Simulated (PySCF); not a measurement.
# Two runs on C$_{3}$H$_{2}$O

System: C$_{3}$H$_{2}$O (cyclopropenone), SMILES O=c1cc1.
Method of run A: TDDFT PBE0/aug-cc-pVDZ, vertical, gas phase, core orbitals frozen in the response (PySCF 2.14.0).

The geometry comes from this level: PBE0-D3(BJ)/def2-SVP. Text and figures count atoms from 1; the logs count them from 0 in places.

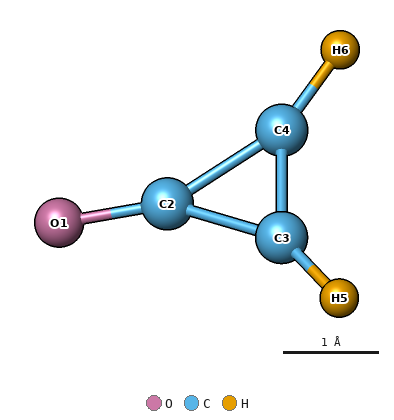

**Figure 1.** The structure (ball-and-stick view, seen at a tilt; atoms are numbered from 1 in the order of the input). Bond lengths as drawn: C–C 1.35 to 1.43 Å, C–H 1.09 Å and C–O 1.20 Å.

**Input file, run A**
```
{"job": {"kind": "uv", "xc": "PBE0", "basis": "aug-cc-pVDZ"}, "charge": 0, "multiplicity": 1}
O      2.061427    -0.102300     0.073417
C      0.866300    -0.051998     0.023698
C     -0.423747    -0.670324    -0.045247
C     -0.368020     0.673748    -0.012368
H     -1.098689    -1.528068    -0.092992
H     -0.974142     1.582912    -0.015774
```

The first line tells a small driver script what to run in PySCF; the rest is the geometry in Å.

Command:
```bash
OMP_NUM_THREADS=1 python <driver script> task.json out
```

Hardware: 1 CPU thread, shared host.

**Output (run A)**
```
coarse grid: 5584 points
cycle   1  E = -190.3358513657  dE =  8.682e-01  |g| = 7.189e-01  |ddm| = 6.090e+00
cycle   2  E = -189.8768268875  dE =  4.590e-01  |g| = 1.659e+00  |ddm| = 3.319e+00
cycle   3  E = -190.4457986034  dE = -5.690e-01  |g| = 8.373e-02  |ddm| = 2.414e+00
cycle   4  E = -190.4472678087  dE = -1.469e-03  |g| = 4.143e-02  |ddm| = 2.855e-01
cycle   5  E = -190.4477233215  dE = -4.555e-04  |g| = 3.306e-03  |ddm| = 1.165e-01
cycle   6  E = -190.4477254278  dE = -2.106e-06  |g| = 9.346e-04  |ddm| = 8.763e-03
final grid: 55576 points
cycle   7  E = -190.4526505104  dE =  5.003e-06  |g| = 1.062e-02  |ddm| = 7.011e-02
cycle   8  E = -190.4525808101  dE =  6.970e-05  |g| = 2.156e-02  |ddm| = 4.617e-02
cycle   9  E = -190.4526737583  dE = -9.295e-05  |g| = 1.012e-03  |ddm| = 2.870e-02
cycle  10  E = -190.4526740146  dE = -2.563e-07  |g| = 6.449e-05  |ddm| = 2.531e-03
cycle  11  E = -190.4526740153  dE = -6.803e-10  |g| = 3.450e-05  |ddm| = 1.779e-04
cycle  12  E = -190.4526740155  dE = -2.506e-10  |g| = 1.483e-05  |ddm| = 8.522e-05
converged SCF energy = -190.4526740155

Static polarisability (au): isotropic 35.380, principal 23.163 37.040 45.936

Singlet excitations
state   eV       nm        f      main configurations
  1   4.1483    298.9   0.00011   H->L 0.99
  2   5.5724    222.5   0.00000   H->L+3 0.90
  3   5.9968    206.8   0.01419   H->L+1 0.95
  4   6.5050    190.6   0.03865   H-1->L 0.83, H->L+4 0.11
  5   6.5360    189.7   0.01146   H->L+2 0.98
  6   6.7425    183.9   0.02002   H->L+4 0.86, H-1->L 0.09
  7   7.4979    165.4   0.00000   H->L+5 0.91
  8   7.6593    161.9   0.00000   H-2->L 0.96
  9   7.6716    161.6   0.01053   H-1->L+1 0.98
 10   7.6722    161.6   0.00801   H->L+6 0.97

Triplet excitations (Tamm-Dancoff, eV): 3.7039 4.7156 5.1464 5.9156
```

Run B used a changed input.

**The two runs side by side**

| quantity | run A | run B |
| --- | --- | --- |
| outcome | converged | converged |
| total energy (hartree) | −190.452674 | −190.502281 |
| HOMO (eV) | −7.04 | −7.07 |
| LUMO (eV) | −1.27 | −1.27 |
| dipole moment (D) | 4.29 | 4.28 |
| lowest excitation (eV) | 4.15 | 4.16 |
| SCF iterations | 12 | 12 |
| strongest computed line (eV) | 6.50 | 6.55 |
| basis functions | 110 | 169 |
| wall time (shared host) | 3.7 s | 6.7 s |

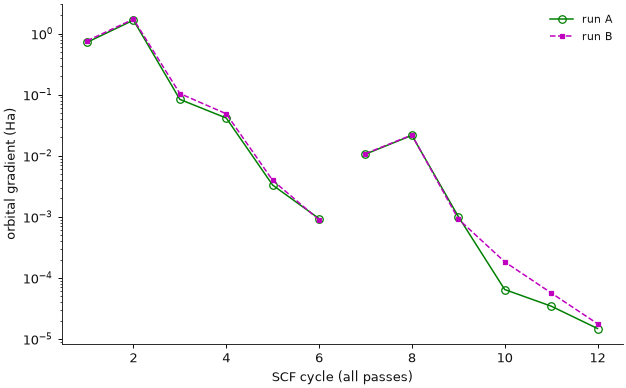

**Figure 2.** Convergence of the two runs: orbital gradient against the SCF cycle. A break in a curve parts two SCF passes (coarse and final grid). Run A takes 12 cycles in all, and run B takes 12.

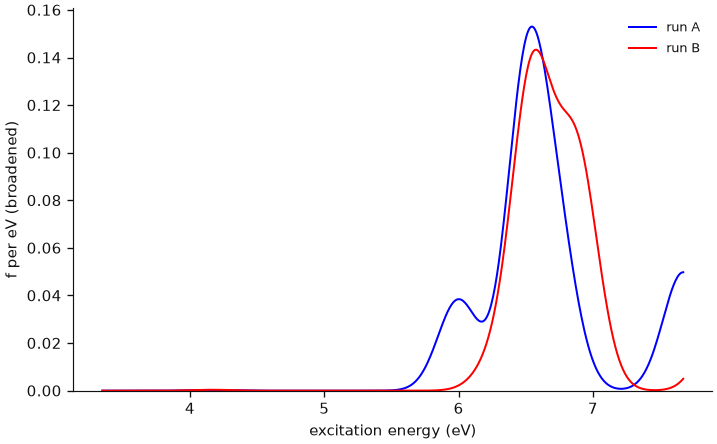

**Figure 3.** Absorption of the two runs from their computed states, each broadened by a Gaussian of 0.35 eV full width; the range ends where the shorter list of states ends.

What was changed in the input?

The change (lines with − go, lines with + come):
```diff
-"basis": "aug-cc-pVDZ"
+"basis": "def2-TZVPD"
```

The total energy of run B is 31.1 kcal/mol lower, which measures the change of settings and not a stability. The strongest computed line goes from 6.50 to 6.55 eV (the strongest in each run, whichever transition that is). The number of SCF iterations is the same. The basis functions go from 110 to 169.

**Output (run B)**
```
coarse grid: 5584 points
cycle   1  E = -190.3900952667  dE =  8.503e-01  |g| = 7.604e-01  |ddm| = 2.701e+00
cycle   2  E = -189.9088643666  dE =  4.812e-01  |g| = 1.726e+00  |ddm| = 1.954e+00
cycle   3  E = -190.5052657311  dE = -5.964e-01  |g| = 1.043e-01  |ddm| = 1.504e+00
cycle   4  E = -190.5074186059  dE = -2.153e-03  |g| = 4.864e-02  |ddm| = 1.359e-01
cycle   5  E = -190.5079956203  dE = -5.770e-04  |g| = 3.950e-03  |ddm| = 4.593e-02
cycle   6  E = -190.5079984323  dE = -2.812e-06  |g| = 8.929e-04  |ddm| = 6.994e-03
final grid: 55576 points
cycle   7  E = -190.5022591053  dE = -6.745e-06  |g| = 1.083e-02  |ddm| = 1.136e-01
cycle   8  E = -190.5021914229  dE =  6.768e-05  |g| = 2.190e-02  |ddm| = 1.762e-02
cycle   9  E = -190.5022805957  dE = -8.917e-05  |g| = 9.207e-04  |ddm| = 1.188e-02
cycle  10  E = -190.5022807732  dE = -1.774e-07  |g| = 1.831e-04  |ddm| = 9.234e-04
cycle  11  E = -190.5022807802  dE = -7.000e-09  |g| = 5.685e-05  |ddm| = 2.233e-04
cycle  12  E = -190.5022807809  dE = -7.152e-10  |g| = 1.775e-05  |ddm| = 5.408e-05
converged SCF energy = -190.5022807809

Static polarisability (au): isotropic 35.566, principal 23.476 37.322 45.902

Singlet excitations
state   eV       nm        f      main configurations
  1   4.1640    297.8   0.00014   H->L 0.99
  2   5.6026    221.3   0.00000   H->L+2 0.97
  3   6.2768    197.5   0.00435   H->L+1 0.80, H-1->L 0.17
  4   6.5488    189.3   0.04854   H-1->L 0.71, H->L+1 0.13, H->L+4 0.12
  5   6.8583    180.8   0.02880   H->L+4 0.86
  6   6.9587    178.2   0.00940   H->L+3 0.98
  7   7.6527    162.0   0.00000   H-2->L 0.97
  8   7.9621    155.7   0.01244   H-1->L+1 0.98
  9   8.1145    152.8   0.00000   H->L+5 0.98
 10   8.2101    151.0   0.00440   H->L+7 0.74, H-1->L+2 0.23

Triplet excitations (Tamm-Dancoff, eV): 3.7101 4.7076 5.1725 6.1974
```

Hardware used for the timed runs behind this: one thread of Arm Neoverse V2. The machines were shared with other jobs.
